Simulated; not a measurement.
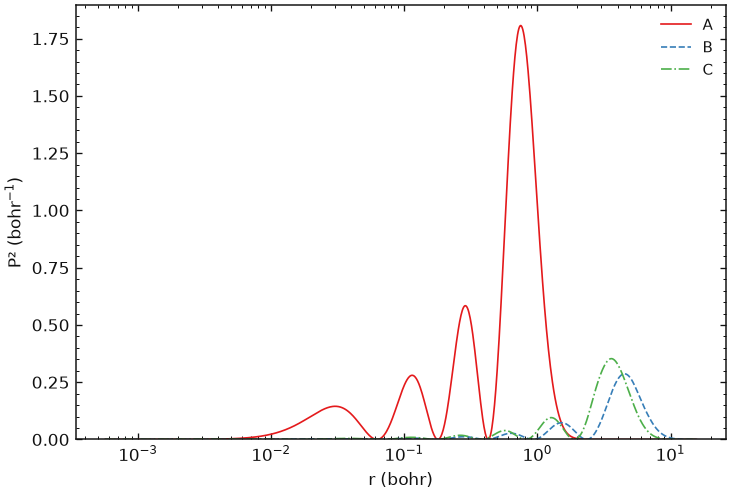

System: the Ac⁺ ion, configuration [Rn] 7s1.75 7p0.25. Computed with the in-house radial solver: scalar-relativistic Kohn-Sham, SCAN, spin-unpolarised, spherical densities, finite nucleus.

The plot shows the radial probability densities P² of 7s, 7p and 5p.

Q: Which curve belongs to which orbital?

Answer: A is 5p; B is 7p; C is 7s. 5p: outer maximum at 0.749 bohr, ⟨r⟩ = 0.805 bohr, 3 nodes, eigenvalue −185.8 eV; 7s: outer maximum at 3.58 bohr, ⟨r⟩ = 3.98 bohr, 6 nodes, eigenvalue −9.51 eV; 7p: outer maximum at 4.47 bohr, ⟨r⟩ = 4.98 bohr, 5 nodes, eigenvalue −5.55 eV.

Time and hardware: the run behind this took 0.26 s of wall time on one thread (processor not recorded).
